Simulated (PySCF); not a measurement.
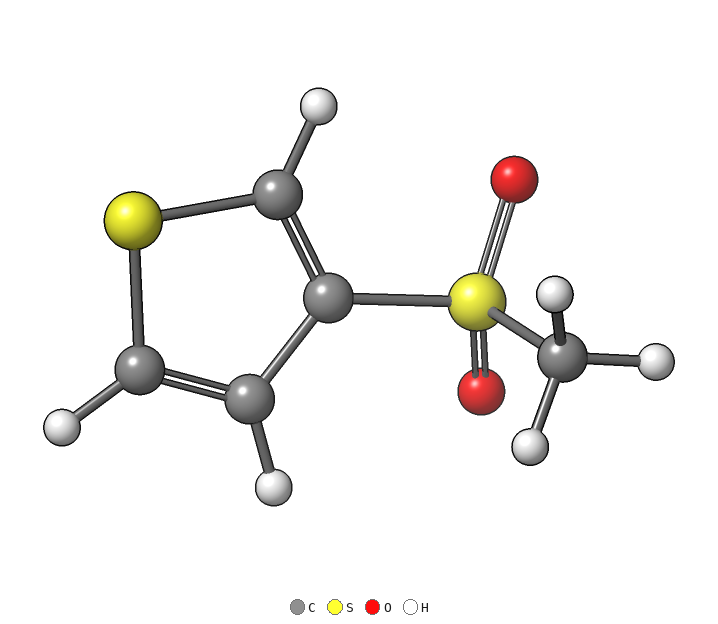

Rendered structure (ball-and-stick style). Multiple sticks mark multiple bonds (one Kekulé form).

> Give the formula.

C5H6O2S2, 15 atoms: 5 carbon, 6 hydrogen, 2 oxygen and 2 sulfur.

> Describe its rings.

Independent rings (smallest set): 1 of 5 members, 1 of them aromatic.

More results for the same structure follow; atom numbers are the same in all pictures, views and colours differ. The computed structure is the end point of a PBE0-D3(BJ)/def2-TZVP optimisation. No frequency run is at hand to confirm it as a minimum.

### Shape

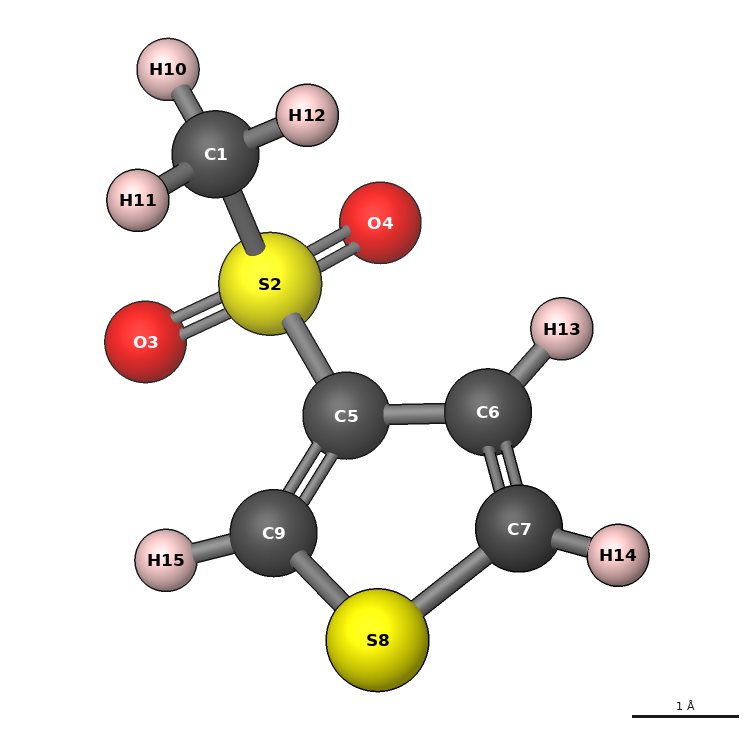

The atoms are numbered. No frequency run is at hand to confirm it as a minimum.

> Describe the coordination of atom 6.

C6 has 3 neighbours (C5 at 1.42, C7 at 1.36, H13 at 1.08 Å); the arrangement is trigonal planar.

> How are the neighbours of atom 8 arranged?

S8 has 2 neighbours (C7 at 1.71, C9 at 1.70 Å); the arrangement is bent.

> Describe the coordination of atom 5.

C5 has 3 neighbours (S2 at 1.75, C6 at 1.42, C9 at 1.37 Å); the arrangement is trigonal planar.

> What is the geometry at S2?

S2 has 4 neighbours (C1 at 1.77, O3 at 1.44, O4 at 1.44, C5 at 1.75 Å); the arrangement is tetrahedral.

> What is the dihedral angle C1–S2–C5–C6?

84° in size, that is about perpendicular.

### Levels of theory compared

No frequency run is at hand to confirm it as a minimum. Program: PySCF 2.14.0.

At this fixed geometry, give HOMO energy (eV) at these levels: B97-2/pcSseg-2; KT3/pcSseg-2; PBE0/pcSseg-2; WP04/pcSseg-2 in chloroform (IEF-PCM); ωB97X-D/pcSseg-2; ωB97X-D/pcSseg-2 in chloroform (IEF-PCM).

```
                                   level  HOMO energy (eV)
                          B97-2/pcSseg-2             −7.43
                            KT3/pcSseg-2             −6.60
                           PBE0/pcSseg-2             −7.70
   WP04/pcSseg-2 in chloroform (IEF-PCM)             −8.51
                        ωB97X-D/pcSseg-2             −9.49
ωB97X-D/pcSseg-2 in chloroform (IEF-PCM)             −9.27
```

### Ring current

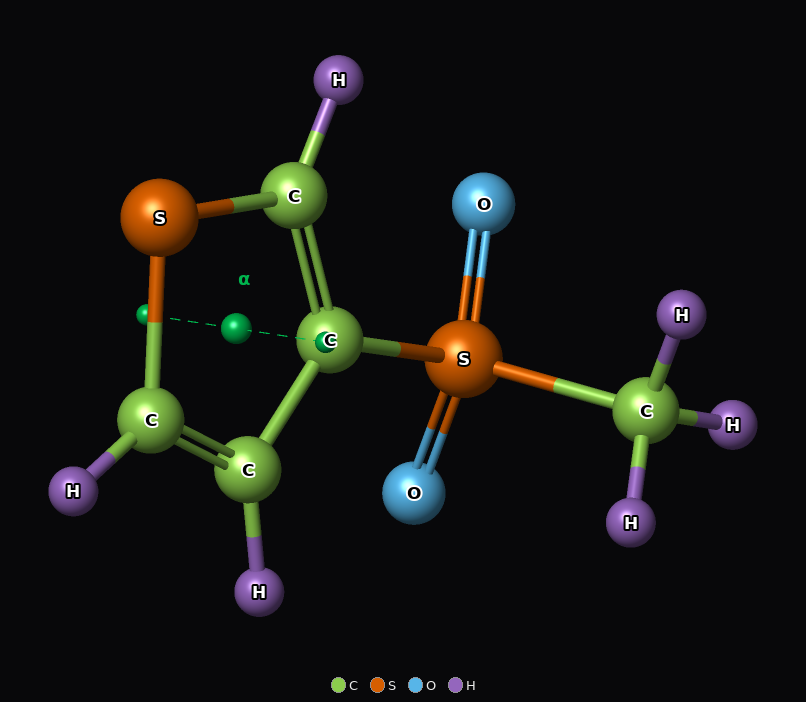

The small points mark where nucleus-independent chemical shifts (NICS) were computed: at the centre of each lettered ring and 1 Å above and below it. No frequency run is at hand to confirm it as a minimum. Properties computed with GIAO PBE0/pcSseg-2 NMR shielding, non-relativistic, gas phase (PySCF 2.14.0).

Give NICS(0), NICS(1) and the out-of-plane component NICS(1)zz for each ring (means of the two sides).

| ring | members | NICS(0) | NICS(1) | NICS(1)zz |
| --- | --- | --- | --- | --- |
| α | C4S | −13.3 | −10.2 | −27.9 |

Values in ppm.

> What do the values say about the ring currents?

Ring α: diatropic, as in an aromatic ring. NICS is one index among several.

### Charges

The questions are on Mulliken charges. No frequency run is at hand to confirm it as a minimum. Method: PBE0/pcSseg-2, gas phase (PySCF 2.14.0).

List the Mulliken charges.

```csv
atom,value (e)
C1,−0.12
S2,0.82
O3,−0.49
O4,−0.48
C5,−0.19
C6,−0.13
C7,−0.03
S8,0.15
C9,0.01
H10,0.06
H11,0.07
H12,0.06
H13,0.06
H14,0.09
H15,0.12
```

Mulliken values depend strongly on the basis set and can even reverse the polarity of a bond.

Wall time of the runs with 15 atoms in the input: WP04/pcSseg-2 NMR shielding, 2.2 min; PBE0/pcSseg-2 NMR shielding, 2.4 min; B97-2/pcSseg-2 NMR shielding, 2.4 min; KT3/pcSseg-2 NMR shielding, 2.5 min; wB97X-D/pcSseg-2 NMR shielding (2 runs), 2.9 to 3.2 min each; PBE0-D3(BJ)/def2-TZVP geometry optimisation, 8.3 min. They ran on 2 threads of AMD EPYC 7R43. This isn't a like-for-like benchmark. The hosts were shared, so the times are rough.
